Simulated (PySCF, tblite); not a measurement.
# C2H8AsB2O radical: geometry, infrared bands and EPR parameters

What infrared bands and EPR parameters should C2H8AsB2O radical (`BOB([AsH2])[CH]C`) show?

Programs: tblite 0.8.0 and PySCF 2.14.0, with density-fitted response routines of our own. Each step states its level of theory. These are calculated values for one molecule in the gas phase, unless marked as measured. Atoms are numbered from 0 throughout.

### 1 The starting structure

14 atoms, charge 0, multiplicity 2; geometry from: force field or distance geometry start.

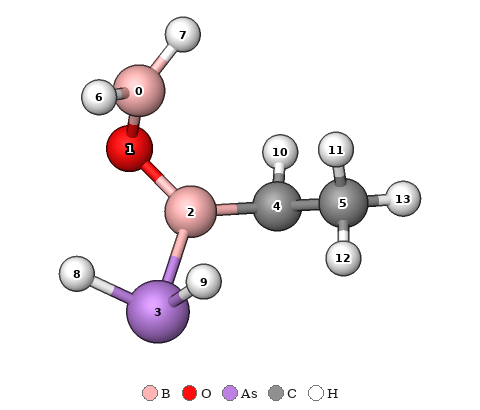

The starting geometry (boron pink, oxygen red, arsenic purple, carbon grey, hydrogen white), atoms numbered.

### 2 Relaxing the molecule with GFN2-xTB

Job settings and geometry (Å):

```
{"job": {"kind": "relax", "xc": "GFN2-xTB", "basis": "xTB"}, "charge": 0, "multiplicity": 2}
B     -1.463700     1.592600     0.106200
O     -1.190000     0.946200    -1.180500
B     -0.322500    -0.207500    -0.843500
As    -1.175600    -2.028700    -0.519600
C      1.256600    -0.064200    -0.908600
C      1.900400    -0.348600     0.430000
H     -2.432800     1.295700     0.721400
H     -0.765500     2.467600     0.504100
H     -2.609900    -1.435900    -0.423300
H     -0.946400    -1.919200     1.035100
H      1.522800     0.961300    -1.249100
H      1.526200     0.355500     1.205700
H      1.690900    -1.390000     0.760200
H      3.008800    -0.225300     0.339700
```

The run is started by

```console
> OMP_NUM_THREADS=1 python probes_run.py task.json out
```

The driver reads the jobs from task.json and runs them one after another.

Output:

```text
step      E/eV     max force
  0    -467.77781    3.968
  1    -468.24023    2.679
  2    -468.56951    2.690
  3    -468.65093    0.863
  4    -468.69501    0.510
  5    -468.72826    0.482
  6    -468.75856    0.556
  7    -468.79371    0.651
  8    -468.82629    0.500
  9    -468.86036    0.508
 10    -468.89531    0.528
 11    -468.93428    0.496
 12    -468.97483    0.523
 13    -469.02634    0.619
 14    -469.08115    0.670
 15    -469.12251    0.484
 16    -469.14801    0.469
 17    -469.17562    0.532
 18    -469.20266    0.511
 19    -469.22591    0.534
 20    -469.24491    0.528
 21    -469.26315    0.410
 22    -469.29850    0.621
 23    -469.33784    0.728
 24    -469.39275    0.592
 25    -469.42122    0.485
 26    -469.44406    0.430
 27    -469.46588    0.483
 28    -469.48335    0.408
 29    -469.49897    0.281
 30    -469.51092    0.270
 31    -469.52532    0.406
 32    -469.54020    0.321
 33    -469.55200    0.264
 34    -469.55988    0.239
 35    -469.56830    0.250
 36    -469.57708    0.239
 37    -469.58449    0.319
 38    -469.59126    0.241
 39    -469.59876    0.288
 40    -469.60522    0.319
 41    -469.61345    0.254
 42    -469.62182    0.255
 43    -469.63041    0.233
 44    -469.63848    0.232
 45    -469.64616    0.196
 46    -469.65356    0.225
 47    -469.66128    0.271
 48    -469.66794    0.222
 49    -469.67471    0.176
 50    -469.67770    0.177
 51    -469.68013    0.131
 52    -469.68176    0.094
 53    -469.68280    0.086
 54    -469.68357    0.070
 55    -469.68437    0.087
 56    -469.68531    0.091
 57    -469.68647    0.100
 58    -469.68770    0.100
 59    -469.68878    0.089
 60    -469.68982    0.082
 61    -469.69101    0.085
 62    -469.69272    0.116
 63    -469.69473    0.138
 64    -469.69717    0.119
 65    -469.70047    0.175
 66    -469.70600    0.234
 67    -469.71489    0.358
 68    -469.72380    0.606
 69    -469.71341    1.165
 70    -469.75896    0.516
 71    -469.78490    0.258
 72    -469.81490    0.631
 73    -469.83771    0.563
 74    -469.85530    0.270
 75    -469.86297    0.344
 76    -469.87213    0.393
 77    -469.88321    0.243
 78    -469.89700    0.225
 79    -469.91170    0.317
 80    -469.92183    0.312
 81    -469.92741    0.415
 82    -469.92666    0.430
 83    -469.94097    0.171
 84    -469.94399    0.126
 85    -469.94827    0.125
 86    -469.95031    0.120
 87    -469.95308    0.127
 88    -469.95575    0.130
 89    -469.95881    0.123
 90    -469.96156    0.105
 91    -469.96370    0.145
 92    -469.96483    0.107
 93    -469.96600    0.073
 94    -469.96684    0.053
 95    -469.96763    0.076
 96    -469.96844    0.097
 97    -469.96956    0.128
 98    -469.97073    0.101
 99    -469.97225    0.096
100    -469.97432    0.098
101    -469.97735    0.133
102    -469.98010    0.131
103    -469.98124    0.084
104    -469.98182    0.061
105    -469.98238    0.052
106    -469.98276    0.056
107    -469.98304    0.038
108    -469.98322    0.027
109    -469.98330    0.019
110    -469.98336    0.016
111    -469.98340    0.019
112    -469.98346    0.020
113    -469.98353    0.025
114    -469.98361    0.035
115    -469.98368    0.035
116    -469.98375    0.031
117    -469.98384    0.027
118    -469.98393    0.025
119    -469.98401    0.017
120    -469.98409    0.019
121    -469.98415    0.020
122    -469.98424    0.025
123    -469.98446    0.041
124    -469.98301    0.406
125    -469.98485    0.069
126    -469.98535    0.084
127    -469.98379    0.146
128    -469.98682    0.161
129    -469.98616    0.405
130    -469.98982    0.192
131    -469.99262    0.193
132    -469.99654    0.301
133    -470.00161    0.138
134    -470.00592    0.154
135    -470.00681    0.176
136    -470.00832    0.086
137    -470.00917    0.088
138    -470.01015    0.067
139    -470.01057    0.065
140    -470.01081    0.063
141    -470.01097    0.036
142    -470.01109    0.035
143    -470.01126    0.044
144    -470.01159    0.073
145    -470.01217    0.093
146    -470.01284    0.081
147    -470.01384    0.066
148    -470.01497    0.077
149    -470.01603    0.064
150    -470.01675    0.057
151    -470.01728    0.115
152    -470.01780    0.076
153    -470.01836    0.064
154    -470.01908    0.055
155    -470.01949    0.061
156    -470.02067    0.068
157    -470.02156    0.068
158    -470.02228    0.064
159    -470.02260    0.074
160    -470.02298    0.052
161    -470.02318    0.031
162    -470.02338    0.029
163    -470.02350    0.029
164    -470.02375    0.044
165    -470.02404    0.048
166    -470.02442    0.043
167    -470.02483    0.059
168    -470.02536    0.076
169    -470.02607    0.081
170    -470.02687    0.077
171    -470.02758    0.062
172    -470.02806    0.058
173    -470.02839    0.053
174    -470.02867    0.034
175    -470.02886    0.029
176    -470.02895    0.020
177    -470.02902    0.014
178    -470.02905    0.011
179    -470.02906    0.008
```

Along the way: (not every step is listed)

| step | energy from step 0 (eV) | largest force (eV/Å) |
| --- | --- | --- |
| 0 | 0.0000 | 3.9679 |
| 1 | -0.4624 | 2.6795 |
| 2 | -0.7917 | 2.6900 |
| 3 | -0.8731 | 0.8630 |
| 4 | -0.9172 | 0.5098 |
| 5 | -0.9504 | 0.4820 |
| 6 | -0.9808 | 0.5557 |
| 7 | -1.0159 | 0.6510 |
| 8 | -1.0485 | 0.4997 |
| 24 | -1.6149 | 0.5923 |
| 40 | -1.8274 | 0.3187 |
| 56 | -1.9075 | 0.0913 |
| 72 | -2.0371 | 0.6308 |
| 88 | -2.1779 | 0.1303 |
| 104 | -2.2040 | 0.0615 |
| 120 | -2.2063 | 0.0186 |
| 136 | -2.2305 | 0.0863 |
| 152 | -2.2400 | 0.0756 |
| 168 | -2.2475 | 0.0760 |
| 174 | -2.2509 | 0.0335 |
| 175 | -2.2511 | 0.0287 |
| 176 | -2.2511 | 0.0201 |
| 177 | -2.2512 | 0.0137 |
| 178 | -2.2512 | 0.0108 |
| 179 | -2.2513 | 0.0076 |

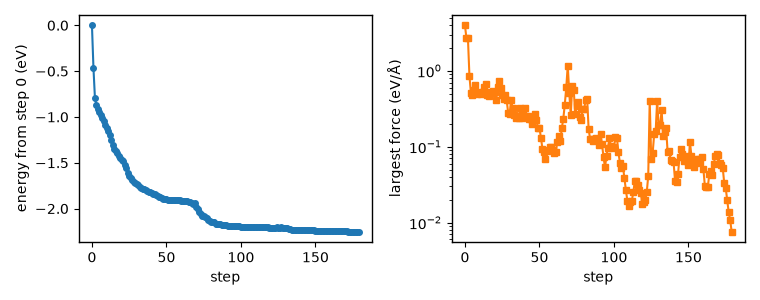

Energy and force, step by step.

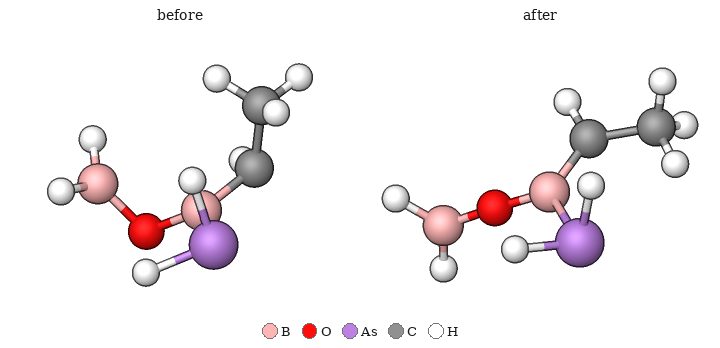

The geometry before (left) and after (right).

Close pairs (by a distance rule), those that changed most:

| bond | before (Å) | after (Å) | change (Å) |
| --- | --- | --- | --- |
| B0–O1 | 1.466 | 1.294 | -0.172 |
| O1–B2 | 1.482 | 1.321 | -0.162 |
| B2–C4 | 1.587 | 1.507 | -0.079 |
| As3–H9 | 1.575 | 1.508 | -0.068 |
| As3–H8 | 1.555 | 1.502 | -0.053 |
| B2–As3 | 2.037 | 2.076 | +0.039 |
| C4–C5 | 1.512 | 1.484 | -0.029 |
| C4–H10 | 1.113 | 1.085 | -0.028 |

The next job starts from the end point, and lists it.

### 3 Infrared spectrum with GFN2-xTB

Job settings and geometry (Å):

```
{"job": {"kind": "ir", "xc": "GFN2-xTB", "basis": "xTB"}, "charge": 0, "multiplicity": 2}
B     -2.064137     1.979576    -0.432343
O     -1.223408     1.015966    -0.237640
B     -0.337834     0.043339    -0.118446
As    -1.026337    -1.904569    -0.317853
C      1.118384     0.300464     0.174485
C      2.220022    -0.681326     0.019219
H     -2.331814     2.319817    -1.534210
H     -2.566641     2.512274     0.497428
H     -2.330283    -1.641511     0.379375
H     -0.440682    -2.392890     0.982582
H      1.423171     1.237710     0.628691
H      2.710251    -0.882306     0.976041
H      1.855671    -1.623641    -0.395734
H      2.992958    -0.283375    -0.643762
```

Output:

```text
mode    cm-1     km/mol
  1      87.7      1.17
  2      98.6      0.38
  3     102.1      0.91
  4     110.5      2.03
  5     149.1      2.42
  6     155.0      0.26
  7     273.6      1.55
  8     290.3      9.31
  9     323.7      9.82
 10     393.4      8.67
 11     437.1      4.32
 12     619.3     45.52
 13     653.7     22.23
 14     666.4     24.22
 15     868.9     99.99
 16     884.6      3.62
 17     939.9     52.11
 18     966.6      6.68
 19    1008.8    147.19
 20    1027.0     79.27
 21    1064.6     24.59
 22    1173.0     14.26
 23    1227.3     11.60
 24    1336.6     63.52
 25    1383.7     11.14
 26    1448.8      4.66
 27    1474.7      6.52
 28    1542.4    181.98
 29    1875.0    725.42
 30    1913.9    673.28
 31    2499.4    193.52
 32    2503.6    224.30
 33    2929.5     20.90
 34    2959.5     31.77
 35    2969.6     28.28
 36    3019.2     65.01
```

Which atoms move in the most intense modes:

| cm⁻¹ | km/mol | atoms |
| --- | --- | --- |
| 869 | 100.0 | H7 35 %, H6 34 %, B0 26 % |
| 1009 | 147.2 | H9 42 %, H8 41 % |
| 1027 | 79.3 | B2 20 %, H10 15 %, H12 11 % |
| 1542 | 182.0 | O1 57 %, B0 29 %, B2 13 % |
| 1875 | 725.4 | H9 99 % |
| 1914 | 673.3 | H8 99 % |
| 2499 | 193.5 | H6 73 %, H7 17 %, B0 10 % |
| 2504 | 224.3 | H7 76 %, H6 20 % |

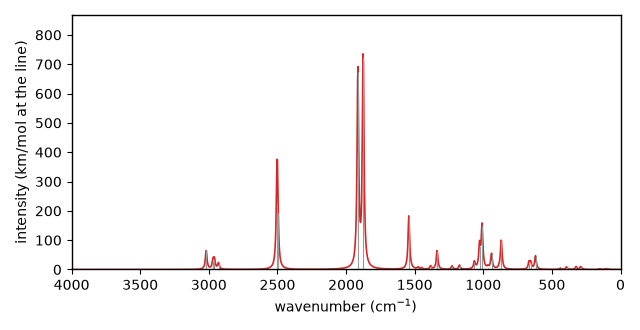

The infrared spectrum from these modes, unscaled. Lines are broadened to a width of 14 cm⁻¹ (Lorentzian).

### 4 g tensor and hyperfine couplings: B3LYP/def2-TZVP-core+pcH-1

The job, as its differences from that of step 3:

```diff
@@ -1,2 +1,2 @@
-{"job": {"kind": "ir", "xc": "GFN2-xTB", "basis": "xTB"}, "charge": 0, "multiplicity": 2}
+{"job": {"kind": "epr", "basis": "pcH-1"}, "charge": 0, "multiplicity": 2}
 B     -2.064137     1.979576    -0.432343
```

Level: UKS B3LYP, def2-TZVP-core on As, pcH-1 on B C H O, non-relativistic, mean-field spin-orbit, GIAO.

Output:

```text
UKS, coarse grid
  cycle   1  E = -2441.81318083  |g| = 1.43e+00
  cycle   2  E = -2441.59749612  |g| = 1.07e+00
  cycle   3  E = -2441.79288473  |g| = 6.62e-01
  cycle   4  E = -2441.93567948  |g| = 1.02e-01
  cycle   5  E = -2441.93747347  |g| = 3.79e-02
  cycle   6  E = -2441.93800886  |g| = 8.07e-03
  cycle   7  E = -2441.93804760  |g| = 2.22e-03
  cycle   8  E = -2441.93805196  |g| = 9.57e-04
UKS, final grid
  cycle   1  E = -2441.93803132  |g| = 1.19e-03
  cycle   2  E = -2441.93803070  |g| = 1.64e-03
  cycle   3  E = -2441.93803215  |g| = 1.10e-04
  cycle   4  E = -2441.93803216  |g| = 7.49e-05
  cycle   5  E = -2441.93803216  |g| = 3.16e-05
  cycle   6  E = -2441.93803216  |g| = 1.36e-05
E = -2441.93803216 Eh   <S^2> = 0.7536 (exact 0.7500)
g shifts (ppm)      1          2          3
  rmc          -143       -143       -143
  gc             -1         26         32
  oz_so        -387       1122       3060
  total        -531       1006       2948
hyperfine (MHz)  atom isotope    a_iso     a_fc   dipolar eigenvalues
    0   11B      -4.44      -4.44     -1.39     -0.61      2.00
    1   17O     -10.18     -10.12    -19.92      9.37     10.55
    2   11B     -25.87     -26.02     -8.65     -1.80     10.45
    3  75As      14.21      15.45    -15.67    -12.86     28.53
    4   13C      60.05      60.24    -65.95    -65.28    131.23
    5   13C     -26.52     -26.53     -2.97      0.48      2.49
    6    1H      13.48      13.48     -1.19     -1.02      2.21
    7    1H      17.26      17.26     -1.21     -0.91      2.12
    8    1H       1.36       1.35     -1.49     -0.86      2.35
    9    1H      18.42      18.41     -2.31     -1.33      3.64
   10    1H     -47.91     -47.90    -30.76     -1.69     32.45
   11    1H     106.54     106.55     -4.85     -2.91      7.77
   12    1H       1.51       1.50     -3.84     -3.61      7.46
   13    1H     103.85     103.85     -5.22     -3.35      8.57
```

It took 2.3 min on 1 thread of Arm Neoverse V1, shared host; peak memory 1.1 GiB.

Principal g values 2.00179, 2.00332, 2.00527; g(iso) = 2.00346, against 2.00232 for a free electron.

Hyperfine couplings; where a row names several nuclei, a(iso) is their mean (it holds for fast rotation or exchange) and the dipolar term the largest among them:

| nuclei | isotope | a(iso) (MHz) | a(iso) (G, at g = 2.0023) | largest dipolar term (MHz) |
| --- | --- | --- | --- | --- |
| H11, H12, H13 | 1H | 70.6 | 25.2 | 8.6 |
| C4 | 13C | 60.1 | 21.4 | 131.2 |
| H10 | 1H | -47.9 | -17.1 | 32.5 |
| C5 | 13C | -26.5 | -9.5 | -3.0 |
| B2 | 11B | -25.9 | -9.2 | 10.5 |
| H6, H7 | 1H | 15.4 | 5.5 | 2.2 |
| As3 | 75As | 14.2 | 5.1 | 28.5 |
| O1 | 17O | -10.2 | -3.6 | -19.9 |
| H8, H9 | 1H | 9.9 | 3.5 | 3.6 |
| B0 | 11B | -4.4 | -1.6 | 2.0 |

Mulliken spin populations:

B0 -0.01; O1 0.05; B2 0.07; As3 0.03; C4 0.86; C5 -0.07; H6 0.01; H7 0.01; H8 0.00; H9 0.01; H10 -0.04; H11 0.04; H12 0.00; H13 0.04

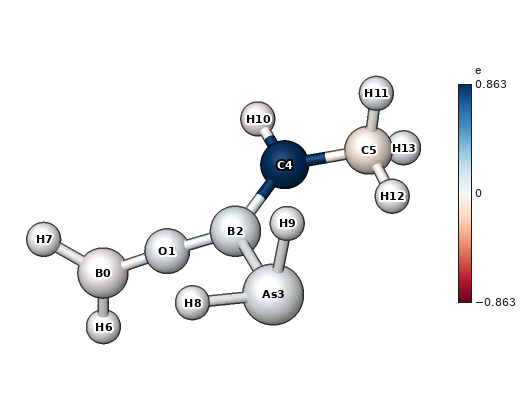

Mulliken spin populations, as colours on the atoms.

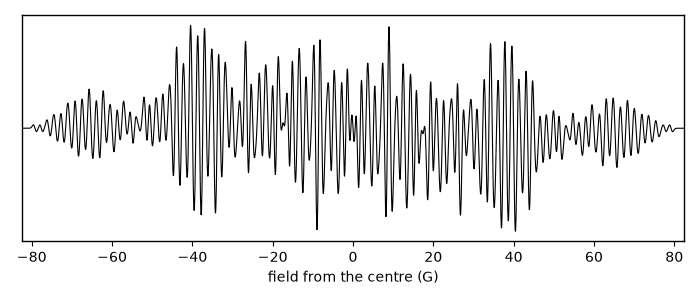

First-order isotropic spectrum (first derivative, main isotopes with spin only, couplings over 0.8 MHz, Gaussian width 0.4 G; couplings of the frozen geometry, rotation of groups not averaged beyond the rows shown).

The fields below are evaluated on a grid from the run's orbitals.

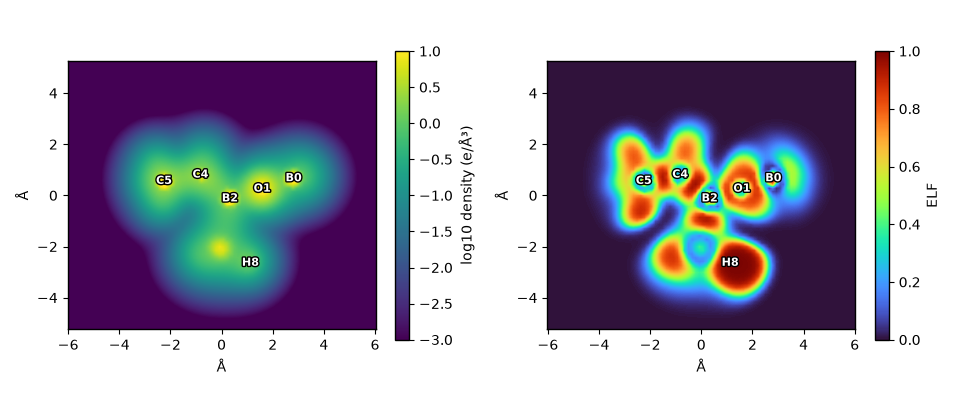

Density (left) and ELF (right) in a plane through or near 6 of the atoms.

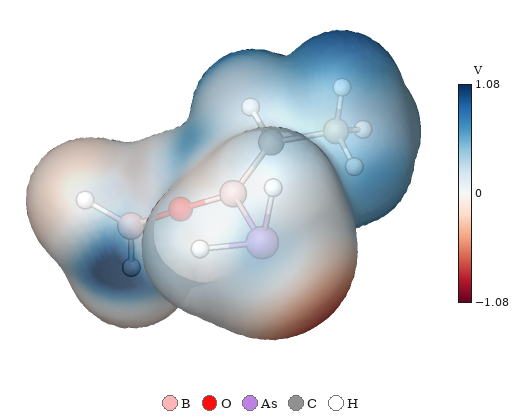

Electrostatic potential on the surface of density 0.002 e/bohr³; red is low, blue high. It runs from -0.64 V near As3 to 1.08 V near B0.

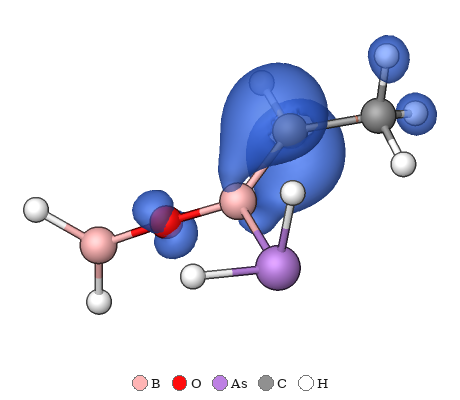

Spin density at ±0.04 e/Å³ (alpha excess blue, beta excess red).

### 5 What came out

| quantity | value |
| --- | --- |
| strongest single infrared mode (GFN2-xTB) | 1875 cm⁻¹, 725 km/mol |
| zero-point energy (GFN2-xTB) | 59.2 kcal/mol |
| g(iso) (B3LYP) | 2.00346 |
| ⟨S²⟩ | 0.754 (exact 0.75) |
| largest a(iso) (averaged by class) | 1H on H11, H12, H13, 70.6 MHz |
| potential on the surface of density 0.002 e/bohr³, 1st and 99th percentile | -0.64 V and 1.08 V |

The optimisation took 179 steps and gained 2.251 eV; among the close pairs (by a distance rule), B0–O1 changed most, from 1.466 to 1.294 Å. No mode is imaginary among the 36: a minimum at this level. The strongest single mode, at 1875 cm⁻¹, moves mainly H9. Unscaled tight-binding wavenumbers are off by several per cent, some by more. Its intensities can rank the bands wrongly. Most of the unpaired spin sits on C4 (0.86 e). The isotropic g lies 1.1 ppt above the free-electron value. The hyperfine terms hold no scalar relativity, which the heavier nuclei need. These values are for one conformer; the search (at its own cheap level) found 2 more, at 1.19, 1.65 kcal/mol, and measured spectra average over such forms.
